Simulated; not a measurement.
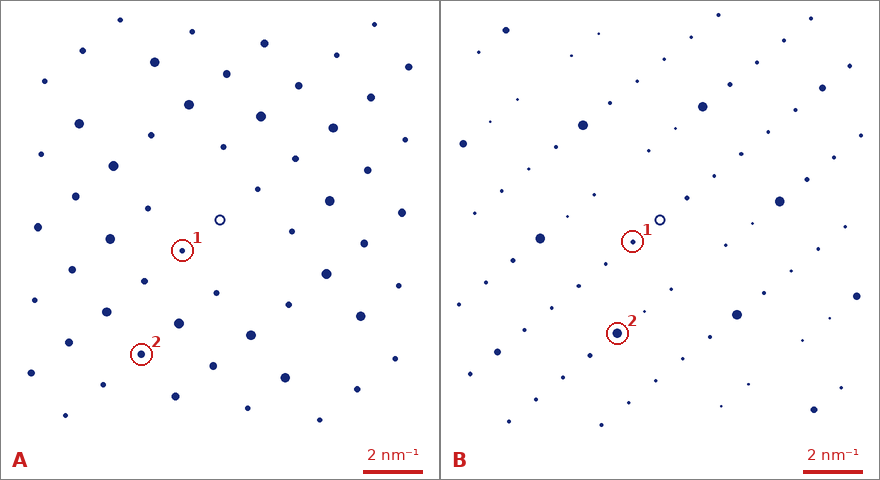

Kinematic electron diffraction patterns (200 kV, B = 0.5 Å², same scale) along [100] of the run's own cell, for the start and the end of one relaxation of Cd2W with the program, DFT, PAW plane waves, pbe. k mesh 6×6×4. The start is a generated model structure, and the relaxation ends in the nearest stationary point of its symmetry, not necessarily the ground state. Spot 1 is 0 -1 0 and spot 2 is 0 -3 -1 in both.

Start structure:

```yaml
crystal:
  lattice:
    - [3.40056, 0.00000, 0.00000]
    - [1.70028, -5.99544, 0.00000]
    - [0.00000, 0.00000, -5.34351]
  atoms:
    - { symbol: Cd, position: [0.42990, 0.14020, 0.88330] }
    - { symbol: Cd, position: [0.57010, 0.85980, 0.38330] }
    - { symbol: Cd, position: [0.29800, 0.40400, 0.19970] }
    - { symbol: Cd, position: [0.70200, 0.59600, 0.69970] }
    - { symbol: W, position: [0.09314, 0.81372, 0.00000] }
    - { symbol: W, position: [0.90686, 0.18628, 0.50000] }
```

Which pattern belongs to the start structure, and which to the relaxed one?

A is the start: its cell gives d(1) = 5.995 Å, d(2) = 1.872 Å and an angle of 20.5°. B is the relaxed structure, with d(1) = 8.351 Å (+39.3 %), d(2) = 2.404 Å (+28.4 %) and 30.3°.

Name reflections whose intensity changes strongly on relaxation.

0 1 -3 goes from 97 to 0.084 % of the strongest spot; 0 2 -1 goes from 100 to 0.16 % of the strongest spot; 0 1 -2 goes from 95 to 1.5 % of the strongest spot.

What did the relaxation do to the structure and the energy?

The volume changed by +4.7 % to 19.02 Å³ an atom; with the mean shift removed, the atoms moved by up to 1.10 Å relative to the cell; the space group went from Cmc2_1 (No. 36) to Cmcm (No. 63); the free energy fell by 1300 meV an atom. Relaxed cell: a = 2.864 Å, b = 8.473 Å, c = 4.770 Å, α = 90.00°, β = 90.00°, γ = 80.27°.

Timing: the run behind this (6 atoms in its input) took 32 min of wall time on 2 threads (processor not recorded). The command was `dft run input.yaml --threads 2 --pin off --max-ram 3584MiB --backend cpu --events-out ev --progress --plain --runs-dir out`. The program was a development build.
